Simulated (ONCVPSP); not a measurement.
# Pseudopotential generation for Yb

Ytterbium (Yb, Z = 70), core [Kr] 4d10, reference valence 4f14 5s2 5p6 6s2, valence charge 24. Level asked for: ONCV potential, PW91, scalar-relativistic, made with ONCVPSP 4.0.1.

Input:
```
# ATOM AND REFERENCE CONFIGURATION
# atsym  z   nc   nv     iexc    psfile
  Yb 70.00    9    4  -109134      upf
#
#   n    l    f
    1    0    2.00
    2    0    2.00
    2    1    6.00
    3    0    2.00
    3    1    6.00
    3    2   10.00
    4    0    2.00
    4    1    6.00
    4    2   10.00
    4    3   14.00
    5    0    2.00
    5    1    6.00
    6    0    2.00
#
# PSEUDOPOTENTIAL AND OPTIMIZATION
# lmax
    3
#
#   l,   rc,      ep,       ncon, nbas, qcut
    0    1.70    0.00    3    6    5.70
    1    1.45    0.00    4    9    5.30
    2    1.65    0.19    3    7    5.50
    3    1.20    0.00    4    9   15.20
#
# LOCAL POTENTIAL
# lloc, lpopt,  rc(5),   dvloc0
    4    2    1.00    1.00
#
# VANDERBILT-KLEINMAN-BYLANDER PROJECTORs
# l, nproj, debl
    0    2    1.60
    1    2    3.00
    2    1    0.70
    3    2    2.90
#
# MODEL CORE CHARGE
# icmod, fcfact, rcfact
    3    4.75    1.15
#
# LOG DERIVATIVE ANALYSIS
# epsh1, epsh2, depsh
   -4.00    5.00    0.02
#
# OUTPUT GRID
# rlmax, drl
    6.00    0.01
#
# TEST CONFIGURATIONS
# ncnf
    4
# nvcnf
#   n    l    f
    4
    4    3   14.00
    5    0    2.00
    5    1    6.00
    6    0    1.00
#
    4
    4    3   14.00
    5    0    2.00
    5    1    6.00
    6    0    0.00
#
    4
    4    3   13.00
    5    0    2.00
    5    1    6.00
    6    0    0.00
#
    5
    4    3   14.00
    5    0    2.00
    5    1    6.00
    6    0    1.00
    5    2    1.00
#
```

Hardware: 1 CPU thread, shared host.

Run as:
```bash
oncvpsp.x < Yb.dat > Yb.out
```

Output (extracts):
```
ONCVPSP  (Optimized Norm-Conservinng Vanderbilt PSeudopotential)
scalar-relativistic version 4.0.1

. Perdew, J. A. Chevary, S. H. Vosko, K. A. Jackson, M. R. Pederson, D. J. Singh, and C. Fiolhais,  Phys. Rev. B 46, 6671 (1992)
LXC   Correlation
LXC     Perdew & Wang 91 (GGA)
LXC     [1] J. P. Perdew. In P. Ziesche and H. Eschrig, editors, Proceedings of the 75. WE-Heraeus-Seminar and 21st Annual International Symposium on Electronic Structure of Solids, 11. Berlin, 1991. Akademie Verlag.
LXC     [2] J. P. Perdew, J. A. Chevary, S. H. Vosko, K. A. Jackson, M. R. Pederson, D. J. Singh, and C. Fiolhais,  Phys. Rev. B 46, 6671 (1992)

sratom123: lschfb convergence ERROR n,l,iter=   4   3   2
```

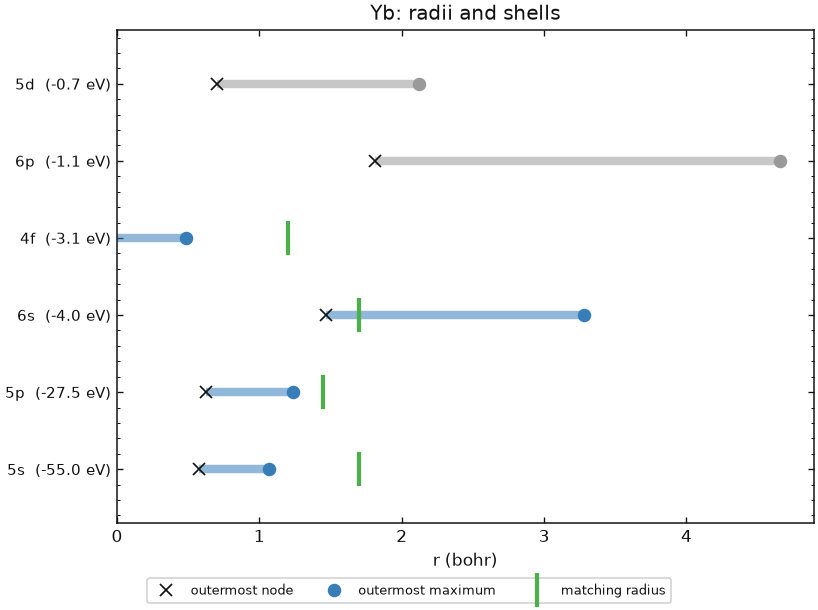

*Outer shells of the all-electron reference atom: each bar runs from the outermost node (or the nucleus) to the outermost maximum of u(r); the tick is the radius chosen for the pseudo-wave. Shells without a tick have no pseudo-wave of their own. Levels, nodes and maxima are from ld1.x, scalar-relativistic.*

- Radii against the shells: 5s: 1.70 bohr, outside the maximum; 5p: 1.45 bohr, outside the maximum; 6s: 1.70 bohr, between node and maximum; 4f: 1.20 bohr, outside the maximum.

What the run reported:

- outcome: refused by the program

What went wrong:

The generator stopped with the message “sratom123: lschfb convergence ERROR n,l,iter= 4 3 2”. In words: the all-electron bound-state solver failed for one shell.

Cost: the ONCVPSP run behind this lasted 0.03 s of wall time on one thread (processor not recorded).
